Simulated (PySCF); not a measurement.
# P35H15: electronic excitations

Aim: compute the electronic excitations of P35H15.

Programs: PySCF 2.14.0, with routines of our own; each step states its level. All values are computed. Atoms count from 0.

## Step 1: The system as given

50 atoms, charge 0, multiplicity 1; geometry from: GFN2-xTB.

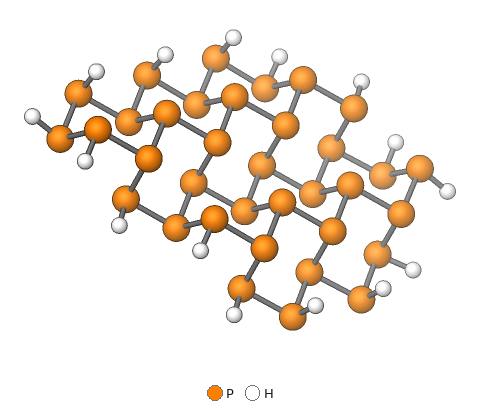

The starting geometry (phosphorus orange, hydrogen white).

## Step 2: Electronic excitations: TDDFT PBE/def2-SVP

What the job is given:

```
{"job": {"kind": "uv", "basis": "def2-SVP", "grid": 1, "kgrid": 0, "vcut": null, "nstates": 5, "ntriplets": 2, "tda": false, "delta": ["ip_vertical"], "pop": false, "xc": "PBE"}, "charge": 0, "multiplicity": 1}
P     -1.809533    -1.137984    -3.188093
P     -3.397069    -1.168668    -1.691236
P     -1.797478    -1.138495     1.044192
P     -5.036407    -1.159987     1.080899
P     -3.397668    -1.144677     2.544248
P     -6.631633    -1.146371     2.585238
P     -1.794230     0.972026    -3.837530
P     -1.800791     0.919983     4.685240
P     -1.805003     0.990237     0.410117
P     -3.399151     0.987319     3.189089
P     -5.030383     0.951244     4.658515
P     -3.430347     0.945203    -1.068354
P     -5.027835     0.943377     0.419931
P     -6.656610     0.957851     3.194380
P      4.637345    -1.140028    -3.183792
P      6.270840    -1.165655    -1.725606
P      1.411932    -1.132181    -3.188749
P      3.014807    -1.147968    -1.698320
P     -0.192834    -1.151390    -1.697560
P      4.614951    -1.167546     1.038832
P      1.410813    -1.150314     1.045603
P      3.027873    -1.131203     2.534822
P     -0.195347    -1.131048     2.534948
P      4.621601     0.971735    -3.834014
P      3.032546     0.914937    -5.324773
P      1.411805     0.992586    -3.847248
P     -0.205931     0.911236    -5.328847
P      6.294271     0.917707    -1.051621
P      4.657876     0.945196     0.407265
P      3.012486     0.981364     3.174563
P      1.431288     0.913655     4.672636
P      3.024375     0.981886    -1.065103
P      1.411375     0.977890     0.416949
P     -0.193370     0.991617     3.197919
P     -0.191896     0.977586    -1.072035
H     -4.407515    -0.945135    -2.643775
H     -7.622893    -0.969782     1.614749
H     -2.804704     0.728563    -4.780435
H     -1.793558    -0.478777     4.869330
H     -5.002646    -0.437466     4.895132
H     -6.022486     0.680019    -0.538472
H     -7.614913     0.713035     4.183659
H      7.223591    -0.912053    -2.722581
H      5.623938    -0.943599     1.992599
H      5.625520     0.721740    -4.781468
H      3.012449    -0.479729    -5.523827
H     -0.187158    -0.483491    -5.528381
H      7.236464     0.636091    -0.051328
H      4.028673     0.744028     4.112791
H      1.417357    -0.481103     4.872929
```

Method: TDDFT PBE/def2-SVP, vertical, gas phase, core orbitals frozen in the response.

Launch:

```bash
$ OMP_NUM_THREADS=4 python large_run.py task.json out
```

One launch serves the whole session: the jobs run in the order shown.

Output:

```text
start: PBE on a coarse grid of 62521 points
cycle   1  E = -11945.8892459776  dE =  5.572e+00  |g| = 3.303e-01  |ddm| = 9.699e+00
cycle   2  E = -11945.8892933744  dE = -4.740e-05  |g| = 2.854e-01  |ddm| = 1.306e+00
cycle   3  E = -11945.8856194360  dE =  3.674e-03  |g| = 3.151e-01  |ddm| = 9.930e-01
cycle   4  E = -11945.9145059308  dE = -2.889e-02  |g| = 1.124e-01  |ddm| = 6.389e-01
cycle   5  E = -11945.9185302592  dE = -4.024e-03  |g| = 2.903e-02  |ddm| = 2.278e-01
cycle   6  E = -11945.9188003436  dE = -2.701e-04  |g| = 9.795e-03  |ddm| = 6.827e-02
final grid: 239736 points
cycle   7  E = -11947.6040653197  dE =  1.306e-04  |g| = 3.083e-02  |ddm| = 1.795e-01
cycle   8  E = -11947.6008960126  dE =  3.169e-03  |g| = 9.890e-02  |ddm| = 2.601e-01
cycle   9  E = -11947.6043835955  dE = -3.488e-03  |g| = 8.136e-03  |ddm| = 2.016e-01
cycle  10  E = -11947.6044007117  dE = -1.712e-05  |g| = 3.505e-03  |ddm| = 2.054e-02
cycle  11  E = -11947.6044088426  dE = -8.131e-06  |g| = 1.199e-03  |ddm| = 7.833e-03
cycle  12  E = -11947.6044139183  dE = -5.076e-06  |g| = 3.712e-04  |ddm| = 2.752e-03
cycle  13  E = -11947.6044076436  dE =  6.275e-06  |g| = 9.646e-05  |ddm| = 8.269e-04
converged SCF energy = -11947.6044076436
Vertical ionisation energy (delta-SCF) = 6.4738 eV   <S^2> = 0.751

Static polarisability (au): isotropic 891.507, principal 472.283 912.808 1289.430

Singlet excitations
state   eV       nm        f      main configurations
  1   2.0428    606.9   0.03475   H->L 0.78, H-2->L 0.16
  2   2.0777    596.7   0.00026   H-1->L 0.95
  3   2.1366    580.3   0.02554   H-2->L 0.80, H->L 0.13
  4   2.2490    551.3   0.00283   H-3->L 0.97
  5   2.3532    526.9   0.00466   H-4->L 0.95

Triplet excitations (Tamm-Dancoff, eV): 1.8327 1.9685
```

Run time: 96 s. Hardware: 4 threads of Arm Neoverse V1, shared host; peak memory 3 GiB.

Frontier orbitals and where they lie:

| orbital | eV | atoms |
| --- | --- | --- |
| HOMO−4 | -5.55 | P12 9 %, P3 8 %, P27 7 % |
| HOMO−3 | -5.45 | P34 14 %, P32 8 %, P25 8 % |
| HOMO−2 | -5.33 | P33 6 %, P0 6 %, P16 5 % |
| HOMO−1 | -5.28 | P1 8 %, P23 7 %, P9 7 % |
| HOMO | -5.17 | P20 9 %, P18 8 %, P17 8 % |
| LUMO | -3.26 | P18 7 %, P20 6 %, P34 6 % |
| LUMO+1 | -2.77 | P1 6 %, P4 6 %, P9 6 % |
| LUMO+2 | -2.71 | P7 7 %, P8 7 %, P34 7 % |
| LUMO+3 | -2.65 | P16 6 %, P32 5 %, P34 5 % |

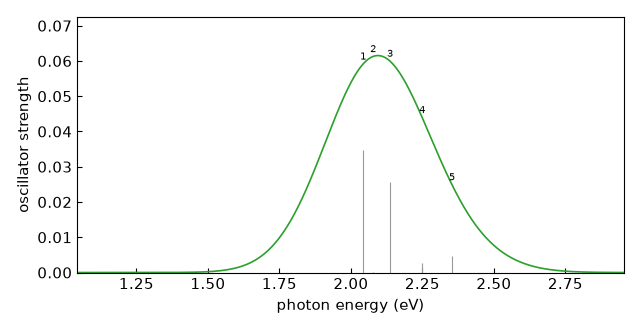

Absorption spectrum from the 5 singlet states computed; above the last one it falls off for lack of states. Lines are broadened to a width of 0.40 eV (Gaussian).

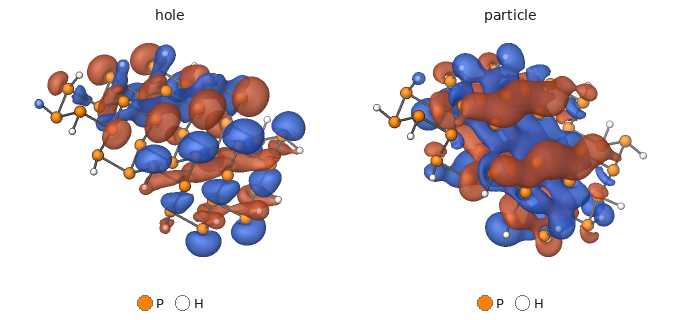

Leading natural transition orbitals of singlet state 1: the electron leaves the hole (left) for the particle orbital (right).

Ground-state properties from the same run:

```csv
property,computed
dipole moment (D),1.43
polarisability (Å³),132.11
HOMO–LUMO gap (eV),1.91
−ε(HOMO) (eV),5.17
```

The fields below are evaluated on a grid from the run's orbitals.

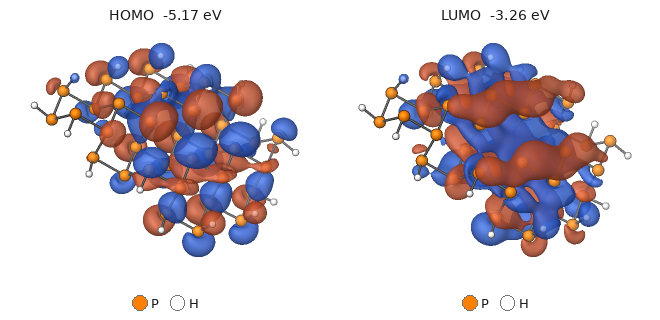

Frontier orbitals at PBE/def2-SVP; each surface holds 70 % of the orbital's density, blue and red mark the sign.

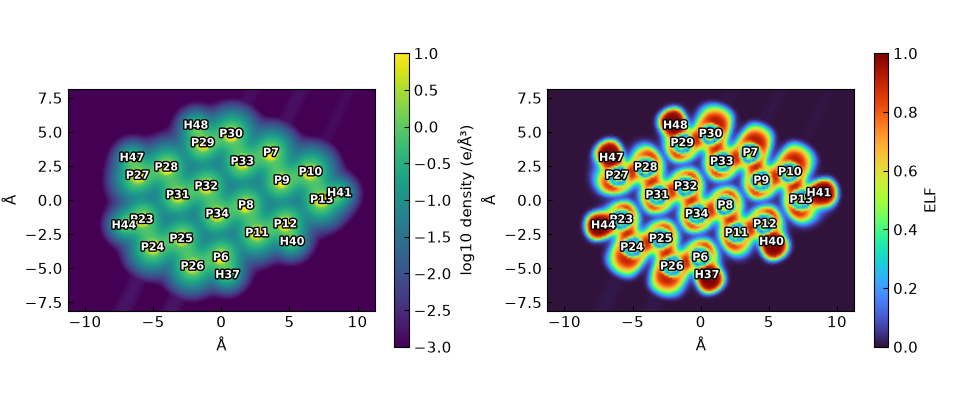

Density (left) and ELF (right) in a plane through or near 26 of the atoms.

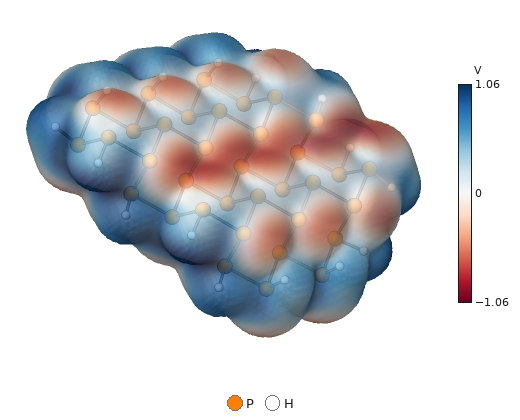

The potential that a unit positive charge feels on the 0.002 e/bohr³ surface, from -0.76 V near P23 to 1.06 V near H40.

## Step 3: Outcome

| quantity | value |
| --- | --- |
| lowest singlet (PBE/def2-SVP) | 2.04 eV (607 nm), f = 0.035 |
| lowest triplet | 1.83 eV |
| surface potential | -0.76 V near P23 to 1.06 V near H40 |

The first singlet state (HOMO→LUMO 0.78, HOMO−2→LUMO 0.16) lies at 2.04 eV and is weak. State 1 absorbs in the visible (607 nm). The lowest triplet lies 0.21 eV below the lowest singlet (triplets in Tamm-Dancoff, singlets in full TDDFT). At PBE/def2-SVP, counted by nearest atom on the grid, the HOMO lies on P20 8 %, P18 8 %, the LUMO on P18 7 %, P20 6 %.
